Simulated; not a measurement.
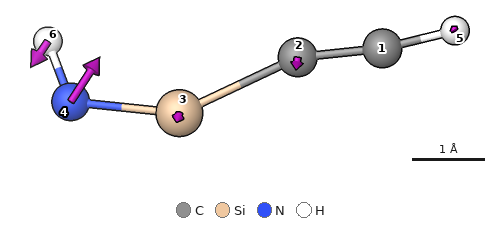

A relaxation of C₂H₂NSi (multiplicity 2). The starting structure is drawn; purple arrows show the displacements, at their true length. The two geometries are superimposed by the best rigid fit.

A ball-and-stick model, seen from a free direction.

The run was meant to prepare an end point of a later path (torsion) calculation, from a guessed geometry; whether the relaxed structure still is that end point isn't judged here.

Theory: UKS B3LYP-D4/6-31G* in the program. Settings: collinear spin; force threshold 0.015 eV/Å; at most 40 steps.

What happened in the run?

Answer. The energy falls by 0.622 eV in 19 geometry steps. Largest force component: 1.1 eV/Å at the start, 0.0023 eV/Å at the end. N4 moves most after the best rigid fit: 0.78 Å. By element the largest moves are N 0.78 Å, H 0.47 Å, C 0.20 Å, Si 0.17 Å. Some distances before and after: C1–H5 1.052 → 1.068 Å, Si3–N4 1.614 → 1.623 Å, C2–Si3 1.834 → 1.826 Å. Among the angles between lasting bonds that change: C2–Si3–N4 146.1° → 113.0°, C1–C2–Si3 159.8° → 170.4°, Si3–N4–H6 121.6° → 128.6°. Among other motions, groups turn about Si3–N4 by about 180°. The run took 51 s on 1 thread of Intel(R) Xeon(R) Platinum 8488C (Sapphire Rapids) (shared host), peak memory 0.18 GiB.
